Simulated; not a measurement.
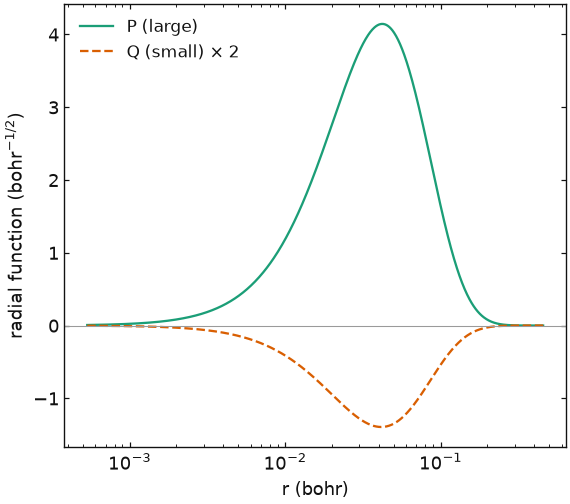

System: the Pu⁷⁹⁺ ion, configuration [Ne] 3s2 3p3 (3p1/2: 2, 3p3/2: 1). Level of theory: Dirac Kohn-Sham, BLYP, spin-unpolarised, spherical densities, finite nucleus. Computed with the in-house radial solver.

The plot shows the large and small radial components of the 2p3/2 spinor.

> What does the plot show?

The spinor has κ = −2: the large component has l = 1 and 0 radial nodes, the small one has l = 2. The small component carries 2.7 % of the norm; ⟨r⟩ = 0.0539 bohr and the eigenvalue is −25.14 keV.

Time and hardware: the run behind this needed 0.06 s of wall time on one thread (processor not recorded).
